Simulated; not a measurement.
# Zn/BeO/Ru: conductance against the thickness of the layer, part 2 of 6

How fast does the current through Zn/BeO/Ru fall with each added layer? The lower electrode is Zn hcp(0001), the upper one Ru hcp(0001); the barrier is BeO wurtzite(0001) (whole bilayers). In the first transport cell, after relaxation, the nearest pair of electrode and barrier is Zn–O at 2.13 Å, along the normal, at the lower face and Ru–Be at 2.68 Å, along the normal, at the upper one. All share a net of side 2.685 Å, which strains the lower electrode by +0.9 %, the upper one by -1.3 % and the barrier by -0.9 %, against typed lattice constants near PBE's. The first steps treat the bulk electrodes alone.

PBE DFT, plane waves, PAW files (the session's first sound run).

So far. Step 3 (The strained electrode, electrode Ru hcp(0001), k-mesh …): Little changed from the start: no atom moved by 0.005 Å and no cell edge by 0.1 %.

## (4) Relaxing the interfaces

System of this step: Zn/BeO/Ru. The cell holds 16 atoms: 4 Zn, 4 O, 4 Be and 4 Ru. Cell: a = 2.685 Å, b = 2.685 Å, c = 41.456 Å, α = 90.0°, β = 90.0°, γ = 120.0°. Vacuum lies along c.

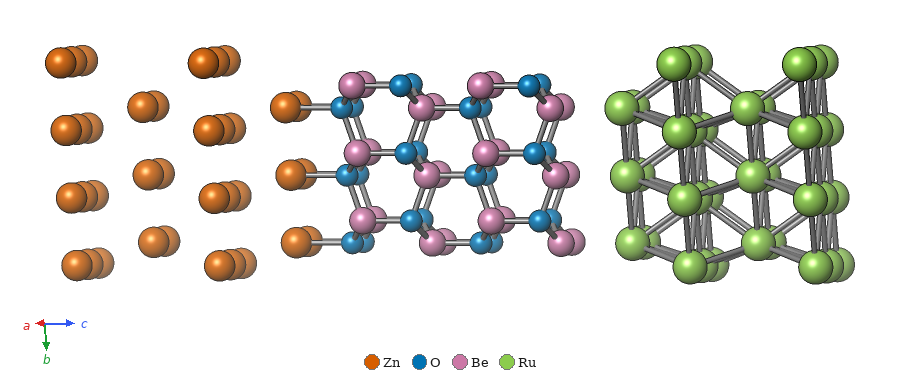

The cell of this step (zinc orange, oxygen blue, beryllium pink, ruthenium green). 2×3×1 cells are drawn. Some periodic images of atoms are drawn too.

Tunnelling depends exponentially on distance, so the interfaces are relaxed first. A short slab in vacuum serves: only the barrier and the layers next to it are taken over, and later cells can add or drop layers in the barrier's middle. The dipole correction removes the field that unlike faces would set up across the vacuum.

Contents of input.yaml:

```yaml
crystal:
  lattice:
    - [2.685, 0.0, 0.0]
    - [-1.3425, 2.3252782092, 0.0]
    - [0.0, 0.0, 41.4564283921]
  atoms:
    - { symbol: Zn, position: [0.0, 0.0, 0.1929736909] }
    - { symbol: Zn, position: [0.33333333, 0.66666667, 0.2522821553] }
    - { symbol: Zn, position: [0.0, 0.0, 0.3115906196] }
    - { symbol: Zn, position: [0.33333333, 0.66666667, 0.370899084] }
    - { symbol: O, position: [0.33333333, 0.66666667, 0.4174539869] }
    - { symbol: Be, position: [0.66666667, 0.33333333, 0.4305929585] }
    - { symbol: O, position: [0.66666667, 0.33333333, 0.4708644404] }
    - { symbol: Be, position: [0.33333333, 0.66666667, 0.484003412] }
    - { symbol: O, position: [0.33333333, 0.66666667, 0.524274894] }
    - { symbol: Be, position: [0.66666667, 0.33333333, 0.5374138655] }
    - { symbol: O, position: [0.66666667, 0.33333333, 0.5776853475] }
    - { symbol: Be, position: [0.33333333, 0.66666667, 0.5908243191] }
    - { symbol: Ru, position: [0.33333333, 0.66666667, 0.6504049461] }
    - { symbol: Ru, position: [0.0, 0.0, 0.7026120671] }
    - { symbol: Ru, position: [0.33333333, 0.66666667, 0.7548191881] }
    - { symbol: Ru, position: [0.0, 0.0, 0.8070263091] }
kpoints:
  mp_grid: { grid: [12, 12, 1] }
scf:
  occupations: { method: fermi_dirac, width: 0.1 }
  max_iter: 150
hamiltonian:
  xc: pbe
efield:
  axis: 3
  dipole_correction: true
relax:
  f_tol: 0.04
  max_steps: 60
output:
  forces: true
```

Command:

```sh
$ dft run input.yaml --threads 4 --pin off --max-ram 10240MiB --backend cpu --events-out ev --progress --plain --runs-dir out
```

Numbers of over 12 decimals in the logs are rounded to 6 here.

Output:

```text
[...]
Crystal: 16 atoms, lattice volume = 258.828 Å³
Basis set: ecut = 420 eV, 5137 PW (Γ), exchange–correlation on 36×36×576 points (8 copies of the dense FFT grid, shifted against one another)
Bands: 88, of which v1, the nominal top of the filled ones, is band 72 counted from 1 (71 counted from 0)
Symmetry: 6 space group operations
[...]
k-points: 19 of 144 (time reversal used)
[...]
SCF iter   1: F=—  HF=-39443.173081 eV  |F-HF|=—  |Δ(HF+E_count)|=         —  Δρ=3.87e-2  dr2=6.01e2  ethr=1.77e-3  p=-0.115 e·Å  D=-8.07e-2 V/Å  ΔV_dip=3.35 eV  dr2_dipole=7.79e2  V_vac-E_F(+/−)=5.47/2.12 eV  ⟨swp⟩=11.5  Hψ=9376  notcnv=0  defer=22
efield: sawtooth ramp at fractional position 0.9500 (placed from the atoms, in the widest stretch of the axis that holds none; the zero of the levels goes with the place), width 0.1000; the density the first Hamiltonian is built on has a dipole p = -0.115 e·Å; the dipole correction subtracts the counter field D = -8.07e-2 V/Å, which shifts the + side's vacuum level by +3.35 eV against the − side's; the planar-averaged density in the ramp window peaks in size at 1.4e-4 e/Å³
[...]
SCF iter   2: F=—  HF=-39440.614613 eV  |F-HF|=—  |Δ(HF+E_count)|=    2.56e0  Δρ=1.08e-2  dr2=8.20e0  ethr=1.77e-3  p=-0.027 e·Å  D=-1.91e-2 V/Å  ΔV_dip=0.79 eV  dr2_dipole=5.71e0  V_vac-E_F(+/−)=5.10/4.31 eV  ⟨swp⟩=2.8  Hψ=2274  notcnv=0  defer=32
[...]
SCF iter  10: F=-39440.420752 eV  HF=-39440.420764 eV  |F-HF|=1.15e-5  |Δ(HF+E_count)|=   1.88e-6  Δρ=2.88e-5  dr2=7.91e-6  ethr=2.78e-8  p=-0.035 e·Å  D=-2.47e-2 V/Å  ΔV_dip=1.02 eV  dr2_dipole=4.19e-6  V_vac-E_F(+/−)=5.18/4.16 eV  ⟨swp⟩=3.8  Hψ=6578  notcnv=0
SCF 1 converged in 10 iterations: F = -39440.420752 eV  dr2 = 7.91e-6
[...]
relax step   1: F+E_penalty+E_count = -39440.42075233 eV  Δ(F+E_penalty+E_count) = +0.000e0 eV  max|allowed force component| = 1.592e0 eV/Å  Δτ_max = 0.0000 Å  (10 SCF iters, dr2 threshold 4.00e-5 eV, accepted)
[...]
SCF iter   1: F=—  HF=-39440.606365 eV  |F-HF|=—  |Δ(HF+E_count)|=         —  Δρ=1.19e-2  dr2=3.21e0  ethr=2.24e-3  p=-0.035 e·Å  D=-2.47e-2 V/Å  ΔV_dip=1.02 eV  dr2_dipole=1.33e-1  V_vac-E_F(+/−)=5.12/4.09 eV  ⟨swp⟩=1.0  Hψ=6270  notcnv=0  defer=41
efield: sawtooth ramp at fractional position 0.9500 (handed on by an earlier solve), width 0.1000; the density the first Hamiltonian is built on has a dipole p = -0.035 e·Å; the dipole correction subtracts the counter field D = -2.47e-2 V/Å, which shifts the + side's vacuum level by +1.02 eV against the − side's; the planar-averaged density in the ramp window peaks in size at 1.9e-5 e/Å³
[...]
SCF iter   2: F=—  HF=-39440.555041 eV  |F-HF|=—  |Δ(HF+E_count)|=   5.13e-2  Δρ=5.44e-3  dr2=3.48e-1  ethr=2.23e-3  p=-0.035 e·Å  D=-2.45e-2 V/Å  ΔV_dip=1.02 eV  dr2_dipole=3.12e-2  V_vac-E_F(+/−)=5.11/4.09 eV  ⟨swp⟩=2.0  Hψ=1805  notcnv=0  defer=41
[...]
SCF iter   8: F=-39440.522306 eV  HF=-39440.522309 eV  |F-HF|=3.37e-6  |Δ(HF+E_count)|=   5.55e-6  Δρ=4.80e-5  dr2=9.60e-6  ethr=4.06e-8  p=-0.033 e·Å  D=-2.30e-2 V/Å  ΔV_dip=0.96 eV  dr2_dipole=5.66e-8  V_vac-E_F(+/−)=5.10/4.15 eV  ⟨swp⟩=4.1  Hψ=5351  notcnv=0
SCF 2 converged in 8 iterations: F = -39440.522306 eV  dr2 = 9.60e-6
relax step   2: F+E_penalty+E_count = -39440.52230606 eV  Δ(F+E_penalty+E_count) = -1.016e-1 eV  max|allowed force component| = 1.042e0 eV/Å  Δτ_max = 0.1560 Å  (8 SCF iters, dr2 threshold 1.00e-4 eV, accepted)
[...]
SCF iter   6: F=-39440.586486 eV  HF=-39440.586498 eV  |F-HF|=1.23e-5  |Δ(HF+E_count)|=   1.40e-6  Δρ=5.27e-5  dr2=1.72e-5  ethr=2.87e-8  p=-0.034 e·Å  D=-2.36e-2 V/Å  ΔV_dip=0.98 eV  dr2_dipole=2.17e-6  V_vac-E_F(+/−)=5.12/4.14 eV  ⟨swp⟩=5.5  Hψ=6387  notcnv=0
WARN: efield: at this solve's end the planar-averaged density reaches 1.77e-5 e/Å³ inside the ramp window [0.9259, 0.0741] (bound 1e-5 e/Å³), and -1.08e-5 e/Å³ on another of its planes; by the running means of the window's planes the mean density over a ramp is at most 1.16e-5 e/Å³, which is held to the bound (the quickstart, § The vacuum guard, A window that rings); the window's nearer edge stands 4.71 Å from this s [...]
SCF 3 converged in 6 iterations: F = -39440.586486 eV  dr2 = 1.72e-5
relax step   3: F+E_penalty+E_count = -39440.58648584 eV  Δ(F+E_penalty+E_count) = -6.418e-2 eV  max|allowed force component| = 4.309e-1 eV/Å  Δτ_max = 0.0781 Å  (6 SCF iters, dr2 threshold 6.79e-5 eV, accepted)
[...]
relax step   4: F+E_penalty+E_count = -39440.55006457 eV  Δ(F+E_penalty+E_count) = +3.642e-2 eV  max|allowed force component| = 8.730e-1 eV/Å  Δτ_max = 0.1578 Å  (8 SCF iters, dr2 threshold 3.18e-5 eV, rejected (line search))
[...]
relax step   5: F+E_penalty+E_count = -39440.61761515 eV  Δ(F+E_penalty+E_count) = -3.113e-2 eV  max|allowed force component| = 1.124e-1 eV/Å  Δτ_max = 0.0767 Å  (10 SCF iters, accepted)
[...]
relax step   6: F+E_penalty+E_count = -39440.61858608 eV  Δ(F+E_penalty+E_count) = -9.709e-4 eV  max|allowed force component| = 9.411e-2 eV/Å  Δτ_max = 0.0300 Å  (9 SCF iters, accepted)
[...]
relax step   7: F+E_penalty+E_count = -39440.61965917 eV  Δ(F+E_penalty+E_count) = -1.073e-3 eV  max|allowed force component| = 5.170e-2 eV/Å  Δτ_max = 0.0232 Å  (9 SCF iters, accepted)
SCF iter   1: F=—  HF=-39440.620106 eV  |F-HF|=—  |Δ(HF+E_count)|=         —  Δρ=4.11e-4  dr2=1.20e-3  ethr=3.47e-5  p=-0.035 e·Å  D=-2.48e-2 V/Å  ΔV_dip=1.03 eV  dr2_dipole=2.96e-6  V_vac-E_F(+/−)=5.12/4.09 eV  ⟨swp⟩=2.1  Hψ=3301  notcnv=0  defer=52
[...]
SCF iter   7: F=-39440.619943 eV  HF=-39440.619943 eV  |F-HF|=1.30e-8  |Δ(HF+E_count)|=   5.99e-8  Δρ=2.68e-6  dr2=2.17e-8  ethr=6.94e-11  p=-0.036 e·Å  D=-2.49e-2 V/Å  ΔV_dip=1.03 eV  dr2_dipole=3.59e-10  V_vac-E_F(+/−)=5.12/4.09 eV  ⟨swp⟩=5.1  Hψ=6364  notcnv=0
[...]
SCF 8 converged in 7 iterations: F = -39440.619943 eV  dr2 = 2.17e-8
relax step   8: F+E_penalty+E_count = -39440.61994292 eV  Δ(F+E_penalty+E_count) = -2.838e-4 eV  max|allowed force component| = 1.683e-2 eV/Å  Δτ_max = 0.0069 Å  (7 SCF iters, accepted)
SCF converged after 7 iterations
Free energy (F): -39440.619943 eV
[...]
Internal energy: -39440.437841 eV  (E = F + TS)
E sigma→0 (E₀):  -39440.528892 eV
Entropy (-TS):   -0.182102 eV (-11.381 meV/atom)
Fermi energy:    7.826813 eV
Dipole field:    D = -0.024887 V/Å  (p = -0.035598 e·Å, saw-weighted, corrected)
Work function:   Φ+ = 5.1215 eV   Φ− = 4.0899 eV
Levels:          The Fermi level and band energies are counted from a zero that moves with the ramp; work functions are not
Vacuum region:   at the solve's end the planar-averaged density reaches 1.88e-5 e/Å³ inside the ramp window [0.9237, 0.0719] (bound 1e-5 e/Å³); by the running means of the window's planes the mean density over a ramp is at most 1.06e-5 e/Å³, which is held to the bound (the quickstart, § The vacuum guard, A window that rings)
[...]
--- Forces (eV/Å), atoms counted from 1 ---
  atom   1  Zn     0.00000000     0.00000000     0.00085466
  atom   2  Zn    -0.00000000    -0.00000000    -0.00021077
  atom   3  Zn     0.00000000     0.00000000     0.00061380
  atom   4  Zn    -0.00000000    -0.00000000    -0.00590600
  atom   5  O      0.00000000     0.00000000     0.00298184
  atom   6  Be     0.00000000     0.00000000     0.00346111
  atom   7  O     -0.00000000    -0.00000000     0.00422563
  atom   8  Be    -0.00000000    -0.00000000    -0.00910687
  atom   9  O      0.00000000     0.00000000     0.00970666
  atom  10  Be     0.00000000     0.00000000    -0.00402470
  atom  11  O     -0.00000000    -0.00000000    -0.01682969
  atom  12  Be    -0.00000000    -0.00000000     0.01040571
  atom  13  Ru     0.00000000    -0.00000000     0.00308054
  atom  14  Ru     0.00000000     0.00000000     0.00208153
  atom  15  Ru    -0.00000000    -0.00000000    -0.00122993
  atom  16  Ru    -0.00000000    -0.00000000    -0.00011322
  max |Σ_I F_I| component: 9.70e-6 eV/Å
--- Relaxed structure (8 steps of the walk, 7 accepted, 0 SCFs on fresh bases) ---
  F+E_penalty+E_count = -39440.61994292 eV   max|allowed force component| = 1.683e-2 eV/Å
  atoms:
    - { symbol: Zn, position: [1.5334407207296602e-17, -6.476300983873248e-17, 0.185728] }
    - { symbol: Zn, position: [0.333333, 0.666667, 0.246011] }
    - { symbol: Zn, position: [2.091858846228154e-17, -6.476300983873247e-17, 0.307602] }
    - { symbol: Zn, position: [0.333333, 0.666667, 0.367519] }
    - { symbol: O, position: [0.333333, 0.666667, 0.418967] }
    - { symbol: Be, position: [0.666667, 0.333333, 0.430535] }
    - { symbol: O, position: [0.666667, 0.333333, 0.472099] }
    - { symbol: Be, position: [0.333333, 0.666667, 0.484010] }
    - { symbol: O, position: [0.333333, 0.666667, 0.525450] }
    - { symbol: Be, position: [0.666667, 0.333333, 0.537388] }
    - { symbol: O, position: [0.666667, 0.333333, 0.578991] }
    - { symbol: Be, position: [0.333333, 0.666667, 0.590820] }
    - { symbol: Ru, position: [0.333333, 0.666667, 0.655568] }
    - { symbol: Ru, position: [3.4904378088674895e-17, -6.476300983873253e-17, 0.706782] }
    - { symbol: Ru, position: [0.333333, 0.666667, 0.758745] }
    - { symbol: Ru, position: [3.200589684479704e-17, -6.476300983873253e-17, 0.809506] }
```

The job ended after 70 s (4 threads of Arm Neoverse V2, shared host; peak memory 1.1 GiB; 4.6 min of CPU time).

This run has no spin polarisation, although Ru can carry a moment.

The steps of the relaxation:

```
step  energy less that of the first step (eV)  largest force component (eV/Å)
   1                                   0.0000                          1.5923
   2                                  -0.1016                          1.0420
   3                                  -0.1657                          0.4309
   4                                  -0.1293                          0.8730
   5                                  -0.1969                          0.1124
   6                                  -0.1978                          0.0941
   7                                  -0.1989                          0.0517
   8                                  -0.1992                          0.0168
```

Relaxation step 4 was tried and not accepted.

Forces are held to the 6 operations that the run works with; a distortion that breaks them can't arise in this run.

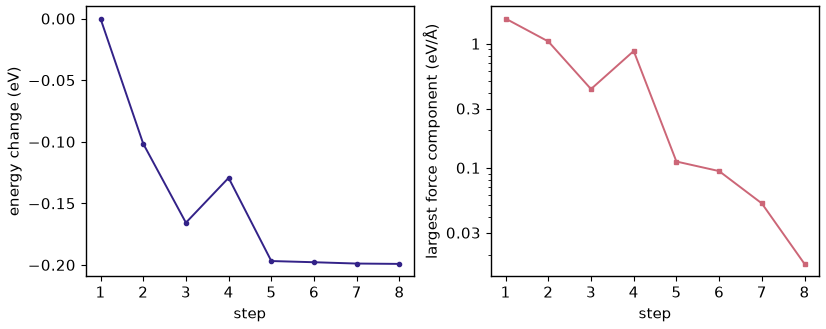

Energy and largest force along the relaxation.

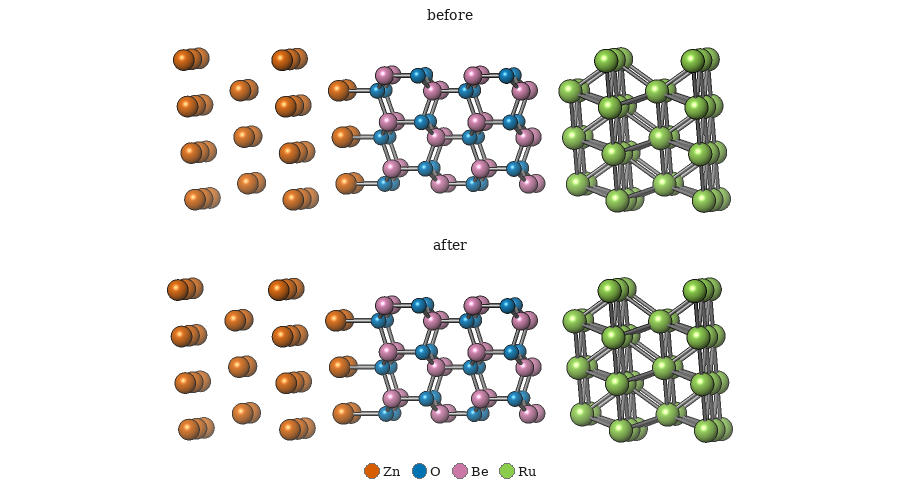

Before and after, at one scale.

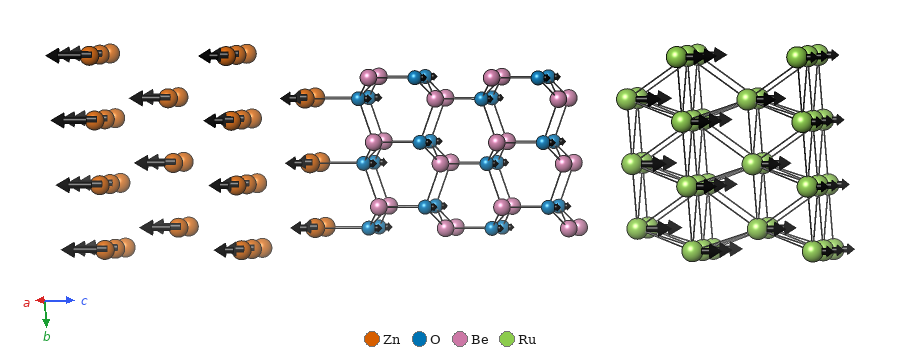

Displacements in the relaxation, exaggerated; the longest in the cell stands for 0.30 Å. 2×3×1 cells are drawn. Some periodic images of atoms are drawn too.

The atoms that moved most (Å):

```
atom     dx     dy      dz  length
 Zn1  0.000  0.000  -0.300   0.300
 Zn2  0.000  0.000  -0.260   0.260
Ru13  0.000  0.000   0.214   0.214
Ru14  0.000  0.000   0.173   0.173
 Zn3  0.000  0.000  -0.165   0.165
Ru15  0.000  0.000   0.163   0.163
 Zn4  0.000  0.000  -0.140   0.140
Ru16  0.000  0.000   0.103   0.103
```

This step gave:

- free energy: -39440.6199 eV
- Fermi energy: 7.827 eV

The largest force component on a free atom ends at 0.017 eV/Å. At one or more of this run's solves the program warned of density in the dipole ramp over its bound, where dipole, forces and levels can be off.

(Part 2 of 6 ends here.)

[Logs are printed without paths, hosts, clocks, repeated set-up lines and the standing remarks that a program may print on its own settings, such as how far it seeks lower states.]

[Hosts, paths, dates, database ids (printed as entryN), source tags and the programs' standing remarks are cut or masked in the printed files.]
